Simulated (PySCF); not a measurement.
# C₅H₉FSe (SMILES C/C(=C\F)CC[SeH]): what the fields show

The calculation's input:

```
{"job": {"kind": "uv", "xc": "B3LYP", "basis": "def2-SVPD", "nstates": 8, "ntriplets": 3}, "charge": 0, "multiplicity": 1}
C     -1.718553    -0.042898    -0.610160
C     -0.676952     0.381767     0.377324
C     -0.550142     1.634619     0.786480
F     -1.363149     2.620352     0.363223
C      0.269030    -0.667758     0.886996
C      1.249548    -1.140137    -0.180930
Se     2.391022     0.311778    -0.877892
H     -2.250122    -0.920810    -0.245545
H     -2.430178     0.759407    -0.783651
H     -1.256013    -0.297757    -1.563758
H      0.182156     1.996784     1.493132
H     -0.301821    -1.537163     1.225456
H      0.829009    -0.275829     1.739187
H      1.910567    -1.915342     0.209595
H      0.730962    -1.532089    -1.056336
H      2.977038     0.634017     0.405096
```

Run with:

```sh
OMP_NUM_THREADS=1 python probes_run.py task.json out
```

Geometry: GFN2-xTB.

These are results of B3LYP/def2-SVPD, SCF density, gas phase in PySCF, not measurements.

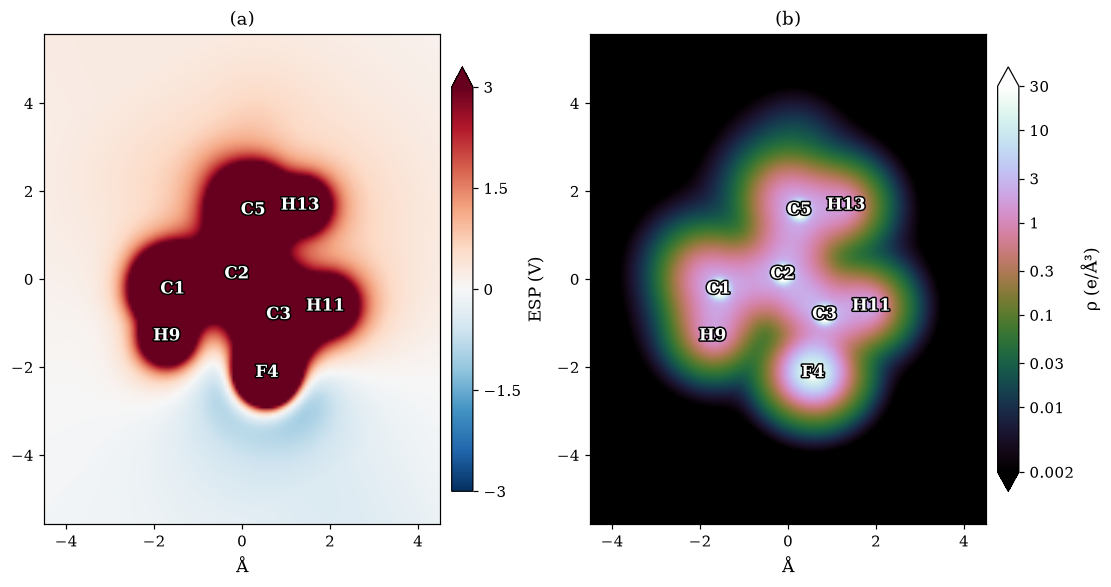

Figure 1. (a) molecular electrostatic potential; (b) total electron density on the plane of atoms F4, C3 and H11.

Question: Read the bonding off the picture.

Answer: The section cuts through C, F and H sites. C–C (1.32 Å): ρ is about 2.4 e/Å³ halfway. C–F (1.35 Å): ρ is about 2.3 e/Å³ halfway, with its minimum of 1.7 e/Å³ about 0.5 Å from C. C–H (1.08 Å): ρ at the midpoint is about 2.1 e/Å³. C–C (1.50 Å): ρ at the midpoint is about 1.7 e/Å³. Outside the dense part of the molecule the potential is most negative (−1.0 V) near F4.

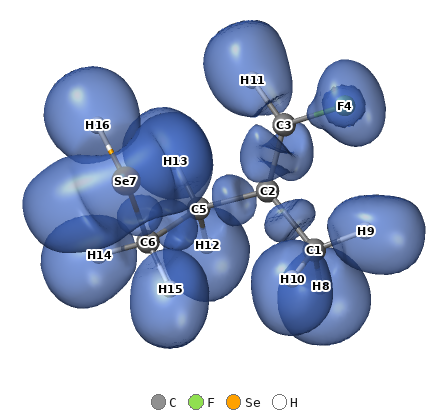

Figure 2. Isosurface of the electron localisation function at 0.75 (blue), seen across its widest extent. Core shells and regions of very low density are left out.

Question: Describe the localisation domains.

Answer: The surface consists of four regions between bonded C–C atoms (shared pairs), one region between bonded C–Se atoms (shared pairs), nine regions around hydrogen nuclei, one region on F in which the atom's valence shell and bonds are merged and one region wrapped around Se (its valence shell). Along the contacts the grid gives the following. C–C (1.32 Å): the ELF peaks at about 0.95 between the atoms; a short, multiple covalent bond. C–F (1.35 Å): the ELF peaks at about 0.85 between the atoms; a shared but strongly polarised pair.

Time and hardware: the TDDFT B3LYP/def2-SVPD run behind this (16 atoms in its input) took 1.7 min on one thread of Arm Neoverse N1, with a peak memory of 0.98 GiB. The host was shared with other jobs, which can slow a run.
